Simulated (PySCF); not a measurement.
**C3H8FNOSi: density, localisation and related maps**

Input file:

```
{"job": {"kind": "nmr", "xc": "PBE0", "basis": "pcSseg-1"}, "charge": 0, "multiplicity": 1}
C      3.249737    -0.614781     0.943456
N      2.025390    -0.584146     0.924066
Si     0.978823    -0.366259    -0.460005
F      0.184136    -1.708580    -0.643682
O     -0.183261     0.744996    -0.004476
C     -1.552349     1.028719    -0.381136
C     -2.525618     0.075168     0.187249
H      3.732216    -0.786002     1.873023
H      3.928035    -0.514206     0.110659
H      1.397545    -0.028585    -1.750501
H     -1.672025     1.942979     0.212887
H     -1.682781     1.066790    -1.458735
H     -3.404035     0.224884    -0.565454
H     -2.009786    -1.023686     0.070785
H     -2.649591     0.286421     1.267963
```

Command:

```sh
OMP_NUM_THREADS=1 python probes_run.py task.json out
```

Geometry: GFN2-xTB, normal-mode sample at 600 K.

Method: PBE0/pcSseg-1, SCF density, gas phase, non-relativistic (PySCF).

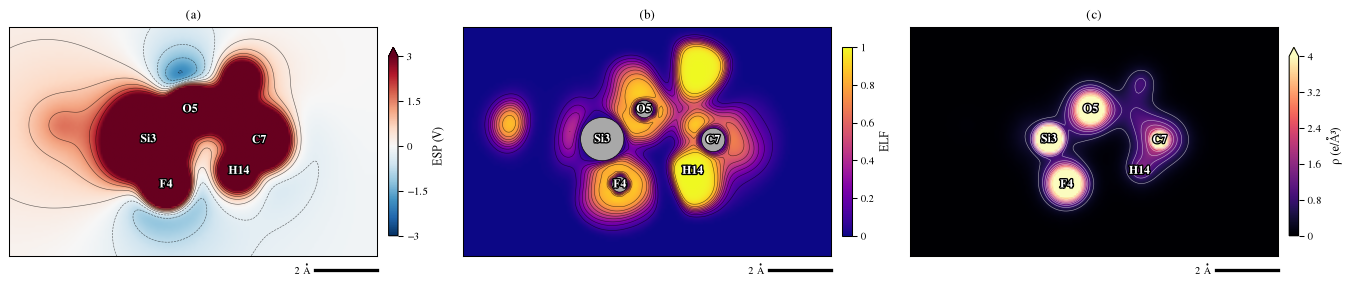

Figure 1. (a) molecular electrostatic potential; (b) ELF; (c) electron density on the plane of atoms F4, Si3 and O5. Grey discs cover the atomic cores in the ELF map.

> Describe what can be read from this map.

The section cuts through Si, F, O, C and H sites. Si–F (1.57 Å): the density is about 1.2 e/Å³ at the midpoint; the ELF peaks at about 0.85 in the valence shell of F, 0.6 Å from its nucleus, and is about 0.45 at the midpoint. Si–O (1.67 Å): ρ at the midpoint is about 1.1 e/Å³; the ELF peaks at about 0.85 between the atoms; a shared but strongly polarised pair. The ELF also peaks beside F4 and O5, away from the bonds: lone-pair regions. In this plane, outside the dense part of the molecule, the potential is most negative (−1.9 V) near O5.

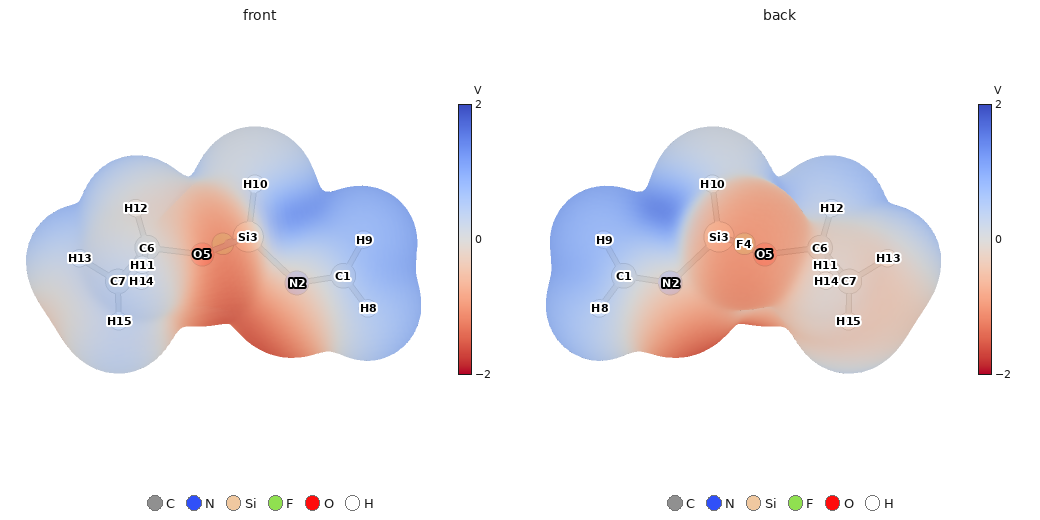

Figure 2. The molecular electrostatic potential painted on the density surface at 0.001 e/bohr³, seen from the front and from behind; the colour scale runs from red (negative) to blue (positive).

> Where is the surface potential most negative and most positive?

The most negative region (about −1.5 V, or −35 kcal/mol for a unit charge) lies over N2 and O5, the most positive (about +1.3 V, or +30 kcal/mol for a unit charge) over Si3.

> What dipole moment does the calculation give?

Its dipole moment is 2.17 D.

The PBE0/pcSseg-1 NMR shielding run behind this (15 atoms in its input) needed 21 s of wall time on one thread (processor not recorded).
